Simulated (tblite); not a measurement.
# Geometry relaxation, with input and output: C2H (charge +1)

C2H, charge +1, multiplicity 3, computed with GFN2-xTB geometry optimisation, gas phase (tblite 0.8.0).

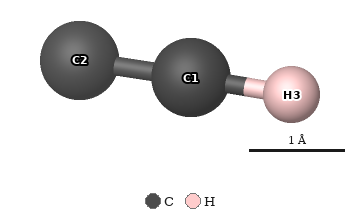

**Figure 1.** The input geometry (ball-and-stick view, seen at a tilt; atoms are numbered from 1 in the order of the input).

### The input
```
{"job": {"kind": "relax", "xc": "GFN2-xTB", "basis": "xTB"}, "charge": 1, "multiplicity": 3}
C      0.340000    -0.393300     0.064700
C      0.007200     0.730500    -0.308100
H      0.622000    -1.413700     0.399600
```

The first line tells a small driver script what to run in tblite; the rest is the geometry in Å.

Machine: 1 CPU thread, shared host.

Run as:
```bash
OMP_NUM_THREADS=1 python <driver script> task.json out
```

### Output
```
step      E/eV     max force
  0    -106.72442    0.517
  1    -106.72184    0.942
  2    -106.72588    0.048
  3    -106.72592    0.032
  4    -106.72599    0.031
  5    -106.72601    0.028
  6    -106.72605    0.020
  7    -106.72606    0.008
```

### Trajectory as extended XYZ (Å, eV, eV/Å), 8 frames, from step=0 to step=7
```
3
Properties=species:S:1:pos:R:3:forces:R:3 step=0 energy=-106.72442
C     0.3400   -0.3933    0.0647    0.0980  -0.4650   0.1470
C     0.0072    0.7305   -0.3081   -0.1220   0.4780  -0.1550
H     0.6220   -1.4137    0.3996    0.0250  -0.0140   0.0080
3
Properties=species:S:1:pos:R:3:forces:R:3 step=1 energy=-106.72184
C     0.3414   -0.4000    0.0668   -0.2850   0.8500  -0.2880
C     0.0055    0.7373   -0.3103    0.2230  -0.6980   0.2350
H     0.6223   -1.4139    0.3997    0.0610  -0.1510   0.0530
3
Properties=species:S:1:pos:R:3:forces:R:3 step=2 energy=-106.72588
C     0.3399   -0.3956    0.0653   -0.0410   0.0210  -0.0130
C     0.0066    0.7338   -0.3091    0.0150   0.0070   0.0010
H     0.6226   -1.4147    0.4000    0.0270  -0.0280   0.0130
3
Properties=species:S:1:pos:R:3:forces:R:3 step=3 energy=-106.72592
C     0.3394   -0.3954    0.0652   -0.0310  -0.0050  -0.0040
C     0.0068    0.7340   -0.3091    0.0110   0.0150  -0.0020
H     0.6230   -1.4151    0.4001    0.0200  -0.0100   0.0060
3
Properties=species:S:1:pos:R:3:forces:R:3 step=4 energy=-106.72599
C     0.3378   -0.3955    0.0649   -0.0160  -0.0260   0.0040
C     0.0074    0.7347   -0.3093    0.0100   0.0050   0.0000
H     0.6241   -1.4158    0.4005    0.0060   0.0220  -0.0050
3
Properties=species:S:1:pos:R:3:forces:R:3 step=5 energy=-106.72601
C     0.3367   -0.3957    0.0648   -0.0100  -0.0250   0.0050
C     0.0078    0.7350   -0.3092    0.0090  -0.0020   0.0020
H     0.6247   -1.4158    0.4006    0.0010   0.0270  -0.0070
3
Properties=species:S:1:pos:R:3:forces:R:3 step=6 energy=-106.72605
C     0.3345   -0.3965    0.0646    0.0000  -0.0110   0.0030
C     0.0089    0.7353   -0.3091    0.0040  -0.0080   0.0030
H     0.6258   -1.4153    0.4007   -0.0040   0.0190  -0.0060
3
Properties=species:S:1:pos:R:3:forces:R:3 step=7 energy=-106.72606
C     0.3339   -0.3969    0.0646    0.0010  -0.0020   0.0010
C     0.0093    0.7352   -0.3091    0.0010  -0.0040   0.0010
H     0.6261   -1.4149    0.4006   -0.0020   0.0070  -0.0020
```

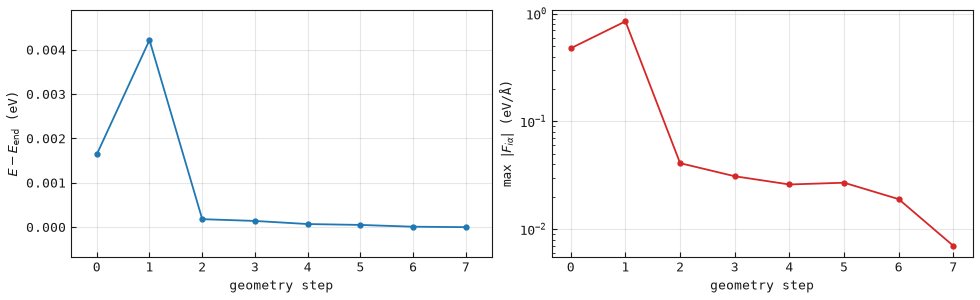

**Figure 2.** Progress of the relaxation, step by step (steps are counted from 0). The atom that moves furthest after the best rigid fit is C1 (0.007 Å). By element the largest moves are C 0.007 Å, H 0.004 Å. Distances before and after: C1–C2 1.230 → 1.236 Å. After 7 geometry steps the energy has fallen by 0.002 eV. The largest force component goes from 0.48 to 0.007 eV/Å. (Atoms are counted from 1 in the order of the input.)

### Key numbers

```csv
quantity,value
outcome,converged
total energy,−106.7261 eV
peak memory,0.34 GiB
```

The GFN2-xTB geometry optimisation behind this (3 atoms in its input) took 0.02 s on one thread of Intel Xeon 6975P-C. The machine was shared with other jobs, which can slow a run.
